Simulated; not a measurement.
## Frequency calculation, with input and output: C2H4F2

System: C2H4F2.
Method: B3LYP/6-31G*, RKS.

The geometry was optimised with B3LYP/6-31G*. Figures and captions count atoms from 1; the log counts them from 0 in places.

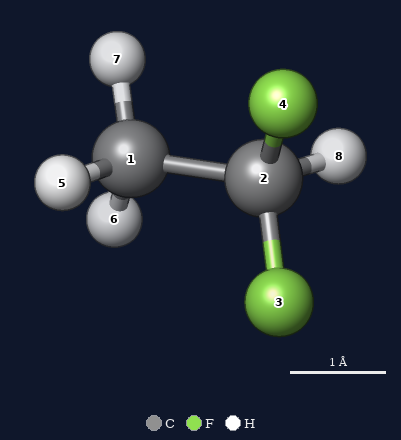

Fig. 1: The structure as given in the input (ball-and-stick view, seen at a tilt; atoms are numbered from 1 in the order of the input). Bond lengths as drawn: C–C 1.51 Å, C–F 1.37 Å and C–H 1.09 to 1.10 Å.

Input file
```yaml
crystal:
  periodic: [false, false, false]
  atoms:
    - {symbol: C, position_ang: [0.000671, 0.779911, 0.024386]}
    - {symbol: C, position_ang: [-0.053677, -0.726931, -0.007940]}
    - {symbol: F, position_ang: [0.932658, -1.246343, 0.789367]}
    - {symbol: F, position_ang: [0.167476, -1.174254, -1.284397]}
    - {symbol: H, position_ang: [0.982237, 1.112097, -0.326076]}
    - {symbol: H, position_ang: [-0.155860, 1.142076, 1.044506]}
    - {symbol: H, position_ang: [-0.771909, 1.200116, -0.625890]}
    - {symbol: H, position_ang: [-1.009495, -1.143870, 0.330245]}
basis:
  gaussian: {orbitals: "6-31G*", fitting: {mean_field: def2-universal-jfit.json}}
hamiltonian: {xc: {name: B3LYP}}
phonons: {}
```

Hardware: 1 thread of Arm Neoverse V1, 24 GiB of memory available, shared host.

Launched with:
```bash
dft run in.yaml --threads 1 --pin off --max-ram 3480MiB --events-out events.jsonl --progress --plain --runs-dir runs
```

The program's output
```
Functional definition: B3LYP
  name "B3LYP"
  parameter a0 = 0.2
  parameter ax = 0.72
  parameter ac = 0.81
  exchange = (1 - a0 - ax)*slater_x + ax*b88_x + a0*exact_x
  correlation = (1 - ac)*vwn_rpa_c + ac*lyp_c
240 factors; integrals over basis functions are off by at most 1.3e-1 eV
mean field evaluation 1: about -7569.5051 eV, gradient 4.2e1 eV
mean field evaluation 2: about -7568.7839 eV, gradient 4.6e1 eV
mean field evaluation 4: about -7572.9209 eV, gradient 1.8e0 eV
mean field evaluation 8: about -7572.9238 eV, gradient 8.1e-2 eV
mean field -7572.92381079 eV, -278.2998169343 hartree, gradient 1.7e-5 eV, S^2 0.000000; 0 other end points of the search recorded, 0 dependent functions left out
the calculation of the forces begins
reference -7572.92394666 eV, -278.2998219276 hartree; 17, 17 occupied and 51, 51 virtual orbitals, 240 factors
these checks for a lower state are left out or cut short: stability, starts, cluster_reference, orbital_swaps, neighbouring_geometries, increment
240 factors; integrals over basis functions are off by at most 1.3e-1 eV
mean field evaluation 16: about -7572.9236 eV, gradient 1.2e-1 eV
mean field -7572.92362687 eV, -278.2998101753 hartree, gradient 1.5e-6 eV, S^2 0.000000; 0 other end points of the search recorded, 0 dependent functions left out
[... from here on the field's lines of each further geometry are left out, up to the last ...]
the calculation of the forces begins
reference -7572.92391806 eV, -278.2998208766 hartree; 17, 17 occupied and 51, 51 virtual orbitals, 240 factors
these checks for a lower state are left out or cut short: stability, starts, cluster_reference, orbital_swaps, neighbouring_geometries, increment
240 factors; integrals over basis functions are off by at most 1.3e-1 eV
mean field -7572.92378223 eV, -278.2998158849 hartree, gradient 8.3e-7 eV, S^2 0.000000; 0 other end points of the search recorded, 0 dependent functions left out
the calculation of the forces begins
reference -7572.92391809 eV, -278.2998208778 hartree; 17, 17 occupied and 51, 51 virtual orbitals, 240 factors
Total energy: -7572.92394666 eV, -278.2998219276 hartree
Atom 0 at     0.000671     0.779911     0.024386 Å, force    -0.000701    -0.000968     0.000196 eV/Å
Atom 1 at    -0.053677    -0.726931    -0.007940 Å, force     0.001440     0.000277    -0.000571 eV/Å
Atom 2 at     0.932658    -1.246343     0.789367 Å, force    -0.000718     0.000211    -0.000355 eV/Å
Atom 3 at     0.167476    -1.174254    -1.284397 Å, force    -0.000243     0.000181     0.000794 eV/Å
Atom 4 at     0.982237     1.112097    -0.326076 Å, force     0.000019    -0.000175    -0.000052 eV/Å
Atom 5 at    -0.155860     1.142076     1.044506 Å, force     0.000116     0.000367    -0.000105 eV/Å
Atom 6 at    -0.771909     1.200116    -0.625890 Å, force     0.000139     0.000377     0.000098 eV/Å
Atom 7 at    -1.009495    -1.143870     0.330245 Å, force    -0.000051    -0.000271    -0.000005 eV/Å
Dipole moment:    -0.261451     0.292652     0.106646 e Å
Vibrations: 251.37 377.91 460.62 565.18 881.87 973.11 1150.16 1176.85 1178.13 1413.66 1425.04 1459.82 1515.57 1518.43 3073.28 3079.79 3152.14 3155.51 cm⁻¹, zero-point energy 1.661913 eV
```

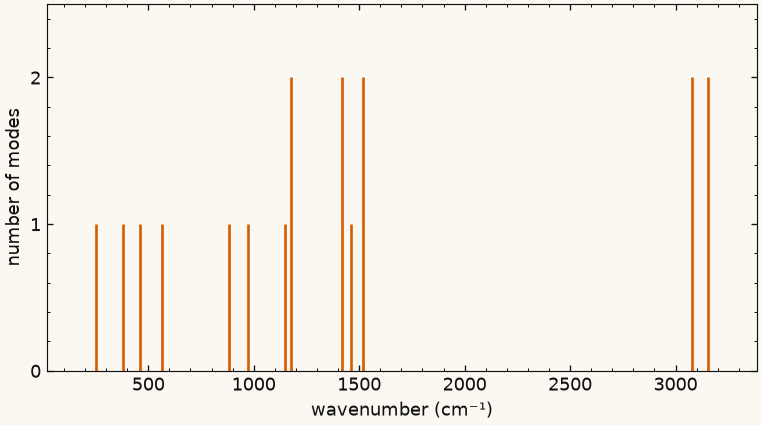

Fig. 2: Harmonic vibrational wavenumbers from the force constants; neighbouring modes closer than 13 cm⁻¹ are counted in one stick. 18 modes from 251 to 3156 cm⁻¹, none imaginary.

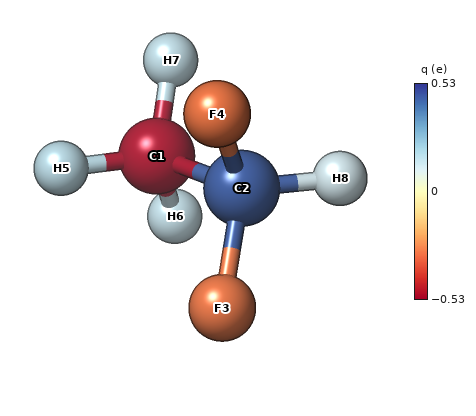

Fig. 3: Mulliken charges, as the colour of each atom (ball-and-stick view, seen at a tilt; atoms are numbered from 1 in the order of the input). By element: C −0.50 to +0.46, F −0.29 and H +0.12 to +0.18 e.

Results in brief

| quantity | value |
| --- | --- |
| outcome | converged |
| total energy | −278.299822 hartree |
| basis functions | 68 |
| largest force | 0.002 eV/Å |
| zero-point energy | 0.061074 hartree |
| dipole moment | 1.95 D |
| wavenumbers, lowest and highest | 251 and 3156 cm⁻¹ |
| wall time | 43 s |
| peak memory | 0.092 GiB |
